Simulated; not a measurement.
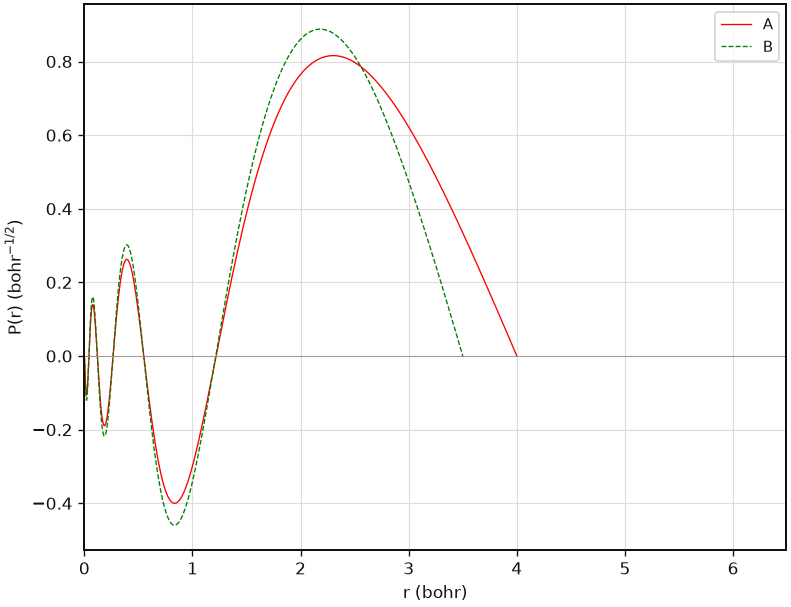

The Ts⁻ ion in [Rn] 5f14 6d10 7s2 7p6 was computed in two surroundings: the hard spherical wall at 3.5 bohr; the hard spherical wall at 4 bohr. Method: scalar-relativistic Kohn-Sham, PBE, spin-polarised, spherical densities, finite nucleus; computed with the in-house radial solver.

The plot shows P(r) = r R(r) of the 7p down orbital in both runs (large components where relativistic).

> Which curve belongs to which run?

A is the hard spherical wall at 4 bohr (⟨r⟩ = 2.32 bohr, eigenvalue 12.3 eV); B is the hard spherical wall at 3.5 bohr (⟨r⟩ = 2.12 bohr, eigenvalue 20.1 eV). The tighter surroundings squeeze the orbital.

Timing: of two timed runs behind this, the shorter took 0.33 s of wall time and the longer 0.34 s, on one thread of Arm Neoverse V2. The hosts were shared with other jobs.
